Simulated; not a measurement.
**VS3: a trial structure relaxed**

Where does VS3 go from the start given, BiF3 (D0_3) type (Fm-3m, No. 225)?

Program: an electronic-structure code. Level of theory: DFT PBE, scalar-relativistic, plane waves, PAW. These are calculated values, not measurements.

1 further run of the same task is left out (it didn't finish).

**1. The starting structure**

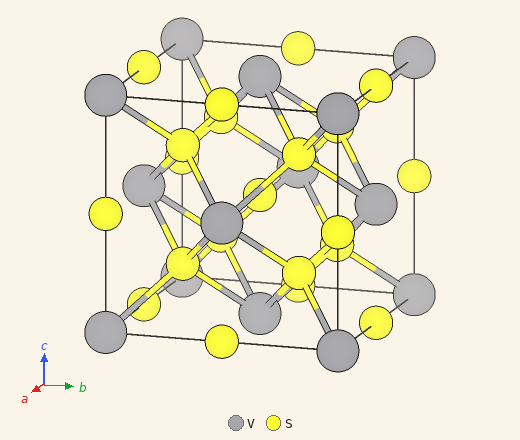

Start, viewed slightly off an axis; vanadium grey, sulfur yellow. Atoms on the faces are drawn again on the opposite ones. The cell drawn here is the conventional one.

Structure file:

```
CELL_PARAMETERS angstrom
0.00000 3.51506 3.51506
3.51506 0.00000 3.51506
3.51506 3.51506 0.00000
ATOMIC_POSITIONS crystal
V 0.00000 0.00000 0.00000
S 0.50000 0.50000 0.50000
S 0.25000 0.25000 0.25000
S 0.75000 0.75000 0.75000
```

**2. Quick check of gap, pressure and forces**

input.yaml

```yaml
crystal:
  lattice:
    - [0.0, 3.5150626652, 3.5150626652]
    - [3.5150626652, 0.0, 3.5150626652]
    - [3.5150626652, 3.5150626652, 0.0]
  atoms:
    - { symbol: V, position: [0.0, 0.0, 0.0], spin: 2.0 }
    - { symbol: S, position: [0.5, 0.5, 0.5] }
    - { symbol: S, position: [0.25, 0.25, 0.25] }
    - { symbol: S, position: [0.75, 0.75, 0.75] }
basis:
  ecutwfc: 420
kpoints:
  mp_grid: { grid: [4, 4, 4] }
hamiltonian:
  xc: pbe
scf:
  occupations: { method: gaussian, width: 0.1 }
  lower_state_search: "off"
output:
  forces: true
  stress: true
  eigenvalues: true
  populations: true
magnetization:
  spin_polarized: true
```

On the command line:

```
> dft run input.yaml --threads 1 --pin off --max-ram 2560MiB --backend cpu --events-out ev --progress --plain --runs-dir out
```

Standard output, cut to the lines that bear on the results:

```text
[...]
SCF converged after 21 iterations
an eigenvalue changed by more than its tolerance at an iteration that met the thresholds in force, so the SCF went on 1 time: the last check found none over its tolerance
Magnetization: 1.2371 μB (16.1185 up, 14.8815 down)
Absolute magnetization: 4.0539 μB (∫|ρ↑−ρ↓|, with the PAW one-centre terms)
Spin contamination: 1.0481 ħ² per cell (⟨S²⟩ above its minimum at these occupations)
Per-site moments (μB) at R_I (Å): [(2.4378085819814355, 1.255705095132442), (-0.48228962796960373, 1.2557050951324418), (-0.4158119445039555, 1.255705095132442), (-0.41581194450395537, 1.2557050951324418)]
Free energy (F): -5615.049152 eV
[...]
  atom   1  V     -0.00000000     0.00000000    -0.00000000
  atom   2  S      0.00000000    -0.00000000     0.00000000
  atom   3  S     -0.00000000     0.00000000    -0.00000000
  atom   4  S     -0.00000000     0.00000000     0.00000000
[...]
--- Stress (GPa, compression-positive) ---
      -15.136418       0.000000       0.000000
        0.000000     -15.136418       0.000000
        0.000000       0.000000     -15.136418
  P = ⅓ Tr σ = -15.1364 GPa (-151.364 kbar)
--- Band table (eV; the first three rows and the last of 16) ---
[... band rows left out ...]
[...]
--- Löwdin populations: 4 sites ---
  site symbol       q [e]    m [muB]
     0      V     12.0565     2.7234
     1      S      6.0780    -0.5392
     2      S      6.3329    -0.4804
     3      S      6.3329    -0.4804
  spilling = 0.006439 (of n_electrons = 31.000000)
```

Run time: 2.8 s. Hardware: 1 thread of Intel Xeon 6975P-C (Granite Rapids), shared host; peak memory 0.4 GiB.

Per atom:

```
atom  moment in the atom's sphere (μB)  Löwdin electrons
  V1                              2.44             12.06
  S2                             -0.48              6.08
  S3                             -0.42              6.33
  S4                             -0.42              6.33
```

The Löwdin counts miss 0.20 of the 31 electrons, which the atomic orbitals do not span, so they are no charges.

The probe gives pressure -15.1 GPa, largest force 0.00 eV/Å, gap on this mesh none (metal). Stress or forces are large, so a loose relaxation on a coarse mesh comes first.

(Continued in part 2 of 3.)
